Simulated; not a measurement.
# 2H-VSe₂ bilayer, 2H (AA') from above and from the side

2H-VSe₂ bilayer, 2H (AA'); a = 3.226 Å in the plane. This is the relaxed structure, by PBEsol with D3(BJ) dispersion.

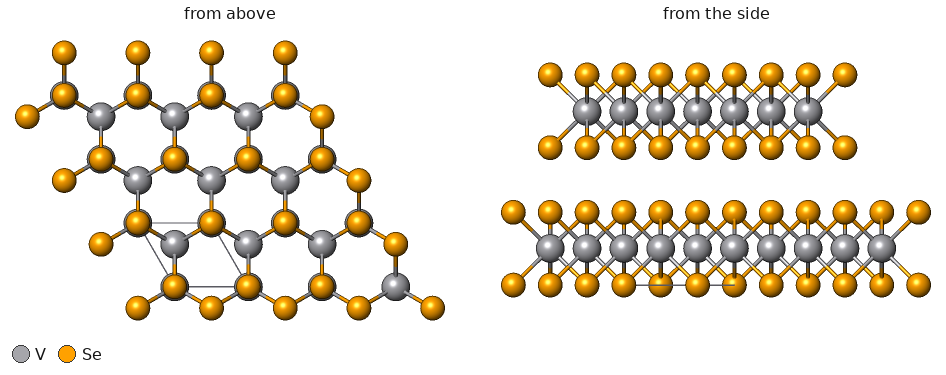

Two layers lie on one another. The gap between them, from the highest nuclei of one to the lowest of the next, measures 2.83 Å, and no bonds cross it. The closest atoms on its two sides are 3.39 Å apart. Around each V lie six Se, at the corners of a trigonal prism, 2.44–2.46 Å away. Seen from above, the lower neighbours of V hide right under the upper ones, as in any trigonal prism that stands upright.

The run (cell relaxation, PBEsol-D3(BJ), spin-polarised, VSe2, 6 atoms, k-mesh 12×12×1, cutoff 420 eV) took 2.6 min on 4 threads of Arm Neoverse V1, shared host.
